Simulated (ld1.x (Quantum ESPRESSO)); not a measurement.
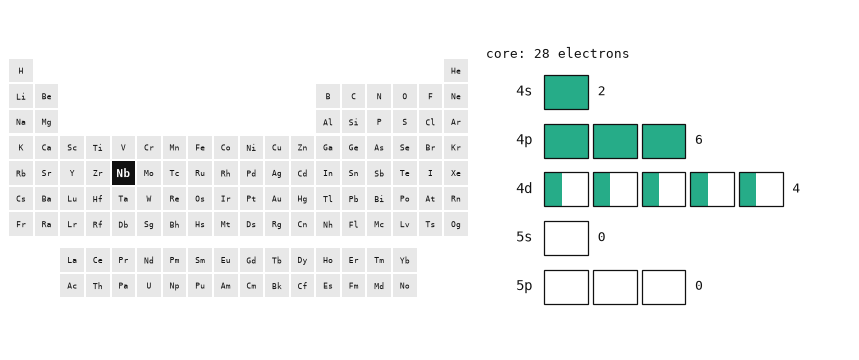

Figure 1. Left, the place of niobium in the periodic table; right, the valence shells of the reference configuration: a box for each of the 2l + 1 orbitals, shaded by the share of the shell that is filled, with the electron count at the right.

**Pseudopotential generation: Nb (part 1 of 2)**

Niobium (Nb, Z = 41), core [Ar] 3d10, reference valence 4s2 4p6 4d4 5s0 5p0 (an ion of charge +1), valence charge 13. Computed at this level: PAW potential, PBEsol, scalar-relativistic, made with ld1.x (Quantum ESPRESSO) 7.5.

Input file:
```
 &input
   title='Nb', zed=41., rel=1, dft='PBESOL', iswitch=3,
   config='[Kr] 4d4 5s0 5p0',
   nld=3, rlderiv=2.55, eminld=-7.0, emaxld=5.0, deld=0.02
 /
 &inputp
   pseudotype=3, lpaw=.true., tm=.true., lloc=-1, rcloc=1.40,
   nlcc=.true., new_core_ps=.true., rcore=0.85,
   which_augfun='BESSEL', rmatch_augfun=1.30,
   file_pseudopw='Nb.UPF', file_wfcaegen='ae.wfc', file_wfcncgen='nc.wfc', file_beta='beta', file_chi='chi', file_wfcusgen='us.wfc'
 /
6
4S  1  0   2.00   0.00  1.50  1.80  0.0
5S  2  0   0.00   0.00  1.50  1.80  0.0
4P  2  1   6.00   0.00  1.95  2.35  0.0
5P  3  1   0.00   0.00  1.95  2.35  0.0
4D  3  2   4.00   0.00  1.85  2.20  0.0
4D  3  2   0.00   0.01  1.85  2.20  0.0
 &test
   configts(1)='4s2 4p6 4d4 5s0 5p0'
 /
```

Input of the test run:
```
 &input
   title='Nb', zed=41., rel=1, dft='PBESOL', iswitch=2,
   config='[Kr] 4d4 5s0 5p0'
 /
 &test
   file_pseudo='Nb.UPF', nconf=8,
   configts(1)='4s2 4p6 4d4 5s0 5p0',
   configts(2)='4s2 4p6 4d4 5s1 5p0',
   configts(3)='4s2 4p6 4d3 5s0 5p0',
   configts(4)='4s2 4p6 4d2 5s0 5p0',
   configts(5)='4s2 4p6 4d4 5s0 5p1',
   configts(6)='4s2 4p6 4d4 5s0.5 5p0',
   configts(7)='4s2 4p5 4d4 5s1 5p0',
   configts(8)='4s2 4p6 4d5 5s0 5p0'
 /
```

Hardware: 1 CPU thread, shared host.

Run as:
```bash
ld1.x < Nb.in > Nb.out
```

Output:
```
     Program LD1 v.7.5
     --------------------------- All-electron run ----------------------------

     Nb
     scalar relativistic calculation

     atomic number is 41.00
     dft =PBESOL   lsd =0 sic =0 latt =0  beta=0.20 tr2=1.0E-14
     Exchange-correlation= PBESOL
                           (   1   4  10   8   0   0   0)
     mesh =1227 r(mesh) = 100.62774 a.u. xmin = -7.00 dx = 0.01250
     1 Ry =  13.60569312 eV, c = 137.03599908

     n l     nl                  e(Ry)          e(Ha)          e(eV)
     1 0     1S 1( 2.00)     -1381.9889      -690.9944    -18802.9163
     2 0     2S 1( 2.00)      -193.7149       -96.8574     -2635.6254
     2 1     2P 1( 6.00)      -173.0573       -86.5286     -2354.5641
     3 0     3S 1( 2.00)       -32.6888       -16.3444      -444.7532
     3 1     3P 1( 6.00)       -25.9375       -12.9688      -352.8977
     4 0     4S 1( 2.00)        -4.7590        -2.3795       -64.7501
     4 1     4P 1( 6.00)        -3.0082        -1.5041       -40.9293
     3 2     3D 1(10.00)       -14.8919        -7.4460      -202.6151
     4 2     4D 1( 4.00)        -0.6839        -0.3419        -9.3048
     5 0     5S 1( 0.00)        -0.6901        -0.3451        -9.3897
     5 1     5P 1( 0.00)        -0.4160        -0.2080        -5.6601

     final scf error:  7.8E-15 reached in  26 iterations

     Etot =   -7634.508194 Ry,   -3817.254097 Ha, -103872.775634 eV

     Ekin =    7860.119510 Ry,    3930.059755 Ha,  106942.373969 eV
     Encl =  -18379.318094 Ry,   -9189.659047 Ha, -250063.361803 eV
     Eh   =    3117.494226 Ry,    1558.747113 Ha,   42415.669758 eV
     Exc  =    -232.803837 Ry,    -116.401918 Ha,   -3167.457558 eV

     normalization and overlap integrals

     s(1S/1S) =  1.000000  <r> =   0.0361  <r2> =    0.0018  r(max) =   0.0235
     s(2S/2S) =  1.000000  <r> =   0.1581  <r2> =    0.0295  r(max) =   0.1335
     s(2P/2P) =  1.000000  <r> =   0.1378  <r2> =    0.0232  r(max) =   0.1066
     s(3S/3S) =  1.000000  <r> =   0.4436  <r2> =    0.2255  r(max) =   0.3961
     s(3P/3P) =  1.000000  <r> =   0.4461  <r2> =    0.2318  r(max) =   0.3912
     s(4S/4S) =  1.000000  <r> =   1.1600  <r2> =    1.5274  r(max) =   1.0371
     s(4P/4P) =  1.000000  <r> =   1.3045  <r2> =    1.9556  r(max) =   1.1179
     s(3D/3D) =  1.000000  <r> =   0.4332  <r2> =    0.2263  r(max) =   0.3325
     s(4D/4D) =  1.000000  <r> =   2.0559  <r2> =    5.1886  r(max) =   1.4902
     s(5S/5S) =  1.000000  <r> =   3.3738  <r2> =   12.9008  r(max) =   2.9269
     s(5P/5P) =  1.000000  <r> =   4.3238  <r2> =   21.2891  r(max) =   3.6654

     ------------------------ End of All-electron run ------------------------

     --------------------- Generating PAW atomic setup --------------------

      Generating local potential from pseudized AE potential:
      Matching radius rcloc =   1.4000

      Local pseudo, rcloc= 1.400 Estimated cut-off energy=    12.49 Ry

      Computing core charge for nlcc:

       r > 0.86 : true rho core
      Core charge pseudized with two Bessel functions
      Integrated core pseudo-charge :  10.90
      Wfc-us  4S rcutus= 1.798  Estimated cut-off energy=    16.77 Ry
      Wfc-us  5S rcutus= 1.798  Estimated cut-off energy=    33.64 Ry
      Wfc-us  4P rcutus= 2.367  Estimated cut-off energy=    15.53 Ry
      Wfc-us  5P rcutus= 2.367  Estimated cut-off energy=    29.31 Ry
      Wfc-us  4D rcutus= 2.196  Estimated cut-off energy=    23.78 Ry
      Wfc-us  4D rcutus= 2.196  Estimated cut-off energy=    27.57 Ry

     Required augmentation: BESSEL   radius:    1.300000
     Suggested rho cutoff for augmentation:  57.41 Ry

     Estimated PAW energy = -328.746788 Ryd

     The PAW screened D coefficients
    11.35115     5.26645     0.00000     0.00000     0.00000     0.00000
     5.26645     2.33817     0.00000     0.00000     0.00000     0.00000
     0.00000     0.00000    -0.60715     1.68167     0.00000     0.00000
     0.00000     0.00000     1.68167     1.55260     0.00000     0.00000
     0.00000     0.00000     0.00000     0.00000    -0.02682     0.00599
     0.00000     0.00000     0.00000     0.00000     0.00599     0.02780

     The PAW descreened D coefficients (US)
     2.42036     0.48034     0.00000     0.00000     0.00000     0.00000
     0.48034    -0.08490     0.00000     0.00000     0.00000     0.00000
     0.00000     0.00000     6.75058    -1.84763     0.00000     0.00000
     0.00000     0.00000    -1.84763    -3.62635     0.00000     0.00000
     0.00000     0.00000     0.00000     0.00000     2.16790     1.68724
     0.00000     0.00000     0.00000     0.00000     1.68724     1.30730

     ------------------- End of pseudopotential generation -------------------

     --------------------------- All-electron run ----------------------------

     Nb
     scalar relativistic calculation

     atomic number is 41.00
     dft = SLA  PW   PSX  PSC   lsd =0 sic =0 latt =0  beta=0.20 tr2=1.0E-14
     Exchange-correlation=  SLA  PW   PSX  PSC
                           (   1   4  10   8   0   0   0)
     mesh =1227 r(mesh) = 100.62774 a.u. xmin = -7.00 dx = 0.01250
     1 Ry =  13.60569312 eV, c = 137.03599908

     n l     nl                  e(Ry)          e(Ha)          e(eV)
     1 0     1S 1( 2.00)     -1381.9889      -690.9944    -18802.9163
     2 0     2S 1( 2.00)      -193.7149       -96.8574     -2635.6254
     2 1     2P 1( 6.00)      -173.0573       -86.5286     -2354.5641
     3 0     3S 1( 2.00)       -32.6888       -16.3444      -444.7532
     3 1     3P 1( 6.00)       -25.9375       -12.9688      -352.8977
     4 0     4S 1( 2.00)        -4.7590        -2.3795       -64.7501
     4 1     4P 1( 6.00)        -3.0082        -1.5041       -40.9293
     3 2     3D 1(10.00)       -14.8919        -7.4460      -202.6151
     4 2     4D 1( 4.00)        -0.6839        -0.3419        -9.3048
     5 0     5S 1( 0.00)        -0.6901        -0.3451        -9.3897
     5 1     5P 1( 0.00)        -0.4160        -0.2080        -5.6601

     final scf error:  7.8E-15 reached in  26 iterations

     Etot =   -7634.508194 Ry,   -3817.254097 Ha, -103872.775634 eV

     Ekin =    7860.119510 Ry,    3930.059755 Ha,  106942.373969 eV
     Encl =  -18379.318094 Ry,   -9189.659047 Ha, -250063.361803 eV
     Eh   =    3117.494226 Ry,    1558.747113 Ha,   42415.669758 eV
     Exc  =    -232.803837 Ry,    -116.401918 Ha,   -3167.457558 eV

     normalization and overlap integrals

     s(1S/1S) =  1.000000  <r> =   0.0361  <r2> =    0.0018  r(max) =   0.0235
     s(2S/2S) =  1.000000  <r> =   0.1581  <r2> =    0.0295  r(max) =   0.1335
     s(2P/2P) =  1.000000  <r> =   0.1378  <r2> =    0.0232  r(max) =   0.1066
     s(3S/3S) =  1.000000  <r> =   0.4436  <r2> =    0.2255  r(max) =   0.3961
     s(3P/3P) =  1.000000  <r> =   0.4461  <r2> =    0.2318  r(max) =   0.3912
     s(4S/4S) =  1.000000  <r> =   1.1600  <r2> =    1.5274  r(max) =   1.0371
     s(4P/4P) =  1.000000  <r> =   1.3045  <r2> =    1.9556  r(max) =   1.1179
     s(3D/3D) =  1.000000  <r> =   0.4332  <r2> =    0.2263  r(max) =   0.3325
     s(4D/4D) =  1.000000  <r> =   2.0559  <r2> =    5.1886  r(max) =   1.4902
     s(5S/5S) =  1.000000  <r> =   3.3738  <r2> =   12.9008  r(max) =   2.9269
     s(5P/5P) =  1.000000  <r> =   4.3238  <r2> =   21.2891  r(max) =   3.6654

     ------------------------ End of All-electron run ------------------------

     Computing logarithmic derivative in   2.53501
     Computing logarithmic derivative in   2.53501
     Computing the partial wave expansion
     R is outside the sphere for l=    0 j= 0.00
     R is outside the sphere for l=    0 j= 0.00
     R is outside the sphere for l=    1 j= 0.00
     R is outside the sphere for l=    1 j= 0.00
     R is outside the sphere for l=    2 j= 0.00
     R is outside the sphere for l=    2 j= 0.00

     ---------------------- Testing the pseudopotential ----------------------

     Nb
     scalar relativistic calculation

     atomic number is 41.00   valence charge is 13.00
     dft = SLA  PW   PSX  PSC   lsd =0 sic =0 latt =0  beta=0.20 tr2=1.0E-14
     mesh =1227 r(mesh) = 100.62774 xmin = -7.00 dx = 0.01250

     n l     nl             e AE (Ry)        e PS (Ry)    De AE-PS (Ry)
     1 0     4S   1( 2.00)       -4.75904       -4.75904       -0.00000
     2 1     4P   1( 6.00)       -3.00825       -3.00825       -0.00000
     3 2     4D   1( 4.00)       -0.68389       -0.68389        0.00000
     2 0     5S   1( 0.00)       -0.69013       -0.69013       -0.00000
     3 1     5P   1( 0.00)       -0.41601       -0.41601       -0.00000

     eps = 9.1E-17  iter =  6

     Etot =   -7634.508194 Ry,   -3817.254097 Ha, -103872.775634 eV
     Etotps =  -328.746786 Ry,    -164.373393 Ha,   -4472.827881 eV

     Ekin =     162.731814 Ry,      81.365907 Ha,    2214.079118 eV
     Encl =    -345.594642 Ry,    -172.797321 Ha,   -4702.054641 eV
     Ehrt =      86.919880 Ry,      43.459940 Ha,    1182.605211 eV
     Ecxc =    -232.803837 Ry,    -116.401919 Ha,   -3167.457569 eV
     (Ecc =     -32.660361 Ry,     -16.330180 Ha,    -444.366848 eV)

     ---------------------- End of pseudopotential test ----------------------
```

Output of the test run (extracts):
```
     ---------------------- Testing the pseudopotential ----------------------

     Nb
     scalar relativistic calculation

     atomic number is 41.00   valence charge is 13.00
     dft =SLA  PW   PSX  PSC   lsd =0 sic =0 latt =0  beta=0.20 tr2=1.0E-14
     mesh =1227 r(mesh) = 100.62774 xmin = -7.00 dx = 0.01250

     n l     nl             e AE (Ry)        e PS (Ry)    De AE-PS (Ry)
     1 0     4S   1( 2.00)       -4.75904       -4.75904       -0.00000
     2 1     4P   1( 6.00)       -3.00825       -3.00825       -0.00000
     3 2     4D   1( 4.00)       -0.68389       -0.68389        0.00000
     2 0     5S   1( 0.00)       -0.69013       -0.69013       -0.00000
     3 1     5P   1( 0.00)       -0.41601       -0.41601       -0.00000

     eps = 1.1E-16  iter =  6

     Etot =   -7634.508194 Ry,   -3817.254097 Ha, -103872.775634 eV
     Etotps =  -328.746786 Ry,    -164.373393 Ha,   -4472.827883 eV

     Ekin =     162.731813 Ry,      81.365907 Ha,    2214.079115 eV
     Encl =    -345.594642 Ry,    -172.797321 Ha,   -4702.054641 eV
     Ehrt =      86.919880 Ry,      43.459940 Ha,    1182.605212 eV
     Ecxc =    -232.803837 Ry,    -116.401919 Ha,   -3167.457569 eV
     (Ecc =     -32.660361 Ry,     -16.330180 Ha,    -444.366848 eV)

     ---------------------- End of pseudopotential test ----------------------

     ---------------------- Testing the pseudopotential ----------------------

     Nb
     scalar relativistic calculation

     atomic number is 41.00   valence charge is 13.00
     dft =SLA  PW   PSX  PSC   lsd =0 sic =0 latt =0  beta=0.20 tr2=1.0E-14
     mesh =1227 r(mesh) = 100.62774 xmin = -7.00 dx = 0.01250

     n l     nl             e AE (Ry)        e PS (Ry)    De AE-PS (Ry)
     1 0     4S   1( 2.00)       -4.28870       -4.28760       -0.00110
     2 1     4P   1( 6.00)       -2.53511       -2.53460       -0.00051
     3 2     4D   1( 4.00)       -0.22458       -0.22444       -0.00013
     2 0     5S   1( 1.00)       -0.29496       -0.29506        0.00010
     3 1     5P   1( 0.00)       -0.07976       -0.07973       -0.00003

     eps = 8.6E-15  iter = 12

     Etot =   -7634.997112 Ry,   -3817.498556 Ha, -103879.427706 eV
     Etotps =  -329.235854 Ry,    -164.617927 Ha,   -4479.481990 eV
     dEtot_ae =      -0.488918 Ry
     dEtot_ps =      -0.489068 Ry,   Delta E=       0.000150 Ry

     Ekin =     163.370339 Ry,      81.685170 Ha,    2222.766702 eV
     Encl =    -352.366337 Ry,    -176.183169 Ha,   -4794.188251 eV
     Ehrt =      92.814437 Ry,      46.407218 Ha,    1262.804743 eV
     Ecxc =    -233.054292 Ry,    -116.527146 Ha,   -3170.865184 eV
     (Ecc =     -32.660361 Ry,     -16.330180 Ha,    -444.366848 eV)

     ---------------------- End of pseudopotential test ----------------------

     ---------------------- Testing the pseudopotential ----------------------

     Nb
     scalar relativistic calculation

     atomic number is 41.00   valence charge is 13.00
     dft =SLA  PW   PSX  PSC   lsd =0 sic =0 latt =0  beta=0.20 tr2=1.0E-14
     mesh =1227 r(mesh) = 100.62774 xmin = -7.00 dx = 0.01250

     n l     nl             e AE (Ry)        e PS (Ry)    De AE-PS (Ry)
     1 0     4S   1( 2.00)       -5.57327       -5.56751       -0.00576  !
     2 1     4P   1( 6.00)       -3.80928       -3.80576       -0.00352
     3 2     4D   1( 3.00)       -1.40228       -1.40065       -0.00163
     2 0     5S   1( 0.00)       -1.23580       -1.23572       -0.00009
     3 1     5P   1( 0.00)       -0.88659       -0.88744        0.00085

     eps = 1.7E-15  iter = 15

     Etot =   -7633.477140 Ry,   -3816.738570 Ha, -103858.747435 eV
     Etotps =  -327.716372 Ry,    -163.858186 Ha,   -4458.808387 eV
     dEtot_ae =       1.031054 Ry
     dEtot_ps =       1.030414 Ry,   Delta E=       0.000640 Ry

     Ekin =     162.432601 Ry,      81.216301 Ha,    2210.008123 eV
     Encl =    -335.780516 Ry,    -167.890258 Ha,   -4568.526653 eV
     Ehrt =      77.811462 Ry,      38.905731 Ha,    1058.678877 eV
     Ecxc =    -232.179919 Ry,    -116.089960 Ha,   -3158.968734 eV
     (Ecc =     -32.660361 Ry,     -16.330180 Ha,    -444.366848 eV)

     ---------------------- End of pseudopotential test ----------------------

     ---------------------- Testing the pseudopotential ----------------------

     Nb
     scalar relativistic calculation

     atomic number is 41.00   valence charge is 13.00
     dft =SLA  PW   PSX  PSC   lsd =0 sic =0 latt =0  beta=0.20 tr2=1.0E-14
     mesh =1227 r(mesh) = 100.62774 xmin = -7.00 dx = 0.01250

     n l     nl             e AE (Ry)        e PS (Ry)    De AE-PS (Ry)
     1 0     4S   1( 2.00)       -6.53224       -6.51565       -0.01660  !
     2 1     4P   1( 6.00)       -4.74700       -4.73622       -0.01078  !
     3 2     4D   1( 2.00)       -2.24627       -2.24003       -0.00624  !
     2 0     5S   1( 0.00)       -1.86517       -1.86462       -0.00055
     3 1     5P   1( 0.00)       -1.44550       -1.45375        0.00825  !

     eps = 5.3E-15  iter = 16

     Etot =   -7631.661960 Ry,   -3815.830980 Ha, -103834.050648 eV
     Etotps =  -325.904844 Ry,    -162.952422 Ha,   -4434.161293 eV
     dEtot_ae =       2.846234 Ry
     dEtot_ps =       2.841942 Ry,   Delta E=       0.004292 Ry

     Ekin =     161.562776 Ry,      80.781388 Ha,    2198.173546 eV
     Encl =    -324.058270 Ry,    -162.029135 Ha,   -4409.037376 eV
     Ehrt =      67.983862 Ry,      33.991931 Ha,     924.967569 eV
     Ecxc =    -231.393212 Ry,    -115.696606 Ha,   -3148.265033 eV
     (Ecc =     -32.660361 Ry,     -16.330180 Ha,    -444.366848 eV)

     ---------------------- End of pseudopotential test ----------------------

     ---------------------- Testing the pseudopotential ----------------------

     Nb
     scalar relativistic calculation

     atomic number is 41.00   valence charge is 13.00
     dft =SLA  PW   PSX  PSC   lsd =0 sic =0 latt =0  beta=0.20 tr2=1.0E-14
     mesh =1227 r(mesh) = 100.62774 xmin = -7.00 dx = 0.01250

     n l     nl             e AE (Ry)        e PS (Ry)    De AE-PS (Ry)
     1 0     4S   1( 2.00)       -4.38081       -4.38129        0.00048
     2 1     4P   1( 6.00)       -2.62802       -2.62839        0.00036
     3 2     4D   1( 4.00)       -0.30796       -0.30808        0.00012
     2 0     5S   1( 0.00)       -0.35414       -0.35407       -0.00007
     3 1     5P   1( 1.00)       -0.12940       -0.12948        0.00008

     eps = 1.4E-15  iter = 13

     Etot =   -7634.777092 Ry,   -3817.388546 Ha, -103876.434171 eV
     Etotps =  -329.015819 Ry,    -164.507910 Ha,   -4476.488268 eV
     dEtot_ae =      -0.268898 Ry
     dEtot_ps =      -0.269033 Ry,   Delta E=       0.000136 Ry

     Ekin =     162.969336 Ry,      81.484668 Ha,    2217.310772 eV
     Encl =    -350.661481 Ry,    -175.330740 Ha,   -4770.992496 eV
     Ehrt =      91.651051 Ry,      45.825525 Ha,    1246.976071 eV
     Ecxc =    -232.974725 Ry,    -116.487363 Ha,   -3169.782615 eV
     (Ecc =     -32.660361 Ry,     -16.330180 Ha,    -444.366848 eV)

     ---------------------- End of pseudopotential test ----------------------

     ---------------------- Testing the pseudopotential ----------------------

     Nb
     scalar relativistic calculation

     atomic number is 41.00   valence charge is 13.00
     dft =SLA  PW   PSX  PSC   lsd =0 sic =0 latt =0  beta=0.20 tr2=1.0E-14
     mesh =1227 r(mesh) = 100.62774 xmin = -7.00 dx = 0.01250

     n l     nl             e AE (Ry)        e PS (Ry)    De AE-PS (Ry)
     1 0     4S   1( 2.00)       -4.51208       -4.51155       -0.00053
     2 1     4P   1( 6.00)       -2.76002       -2.75978       -0.00025
     3 2     4D   1( 4.00)       -0.44451       -0.44443       -0.00008
     2 0     5S   1( 0.50)       -0.48729       -0.48734        0.00005
     3 1     5P   1( 0.00)       -0.24146       -0.24142       -0.00005

     eps = 3.2E-15  iter = 15

     Etot =   -7634.802119 Ry,   -3817.401059 Ha, -103876.774681 eV
     Etotps =  -329.040776 Ry,    -164.520388 Ha,   -4476.827829 eV
     dEtot_ae =      -0.293925 Ry
     dEtot_ps =      -0.293991 Ry,   Delta E=       0.000066 Ry

     Ekin =     163.096995 Ry,      81.548498 Ha,    2219.047670 eV
     Encl =    -349.160259 Ry,    -174.580130 Ha,   -4750.567336 eV
     Ehrt =      89.953585 Ry,      44.976792 Ha,    1223.880867 eV
     Ecxc =    -232.931097 Ry,    -116.465549 Ha,   -3169.189030 eV
     (Ecc =     -32.660361 Ry,     -16.330180 Ha,    -444.366848 eV)

     ---------------------- End of pseudopotential test ----------------------
```

(Continued in part 2.) Outcome of the run: generated, but the overlap operator is not positive, so unusable.

The calculation behind this took 2.4 s on one thread (processor not recorded).
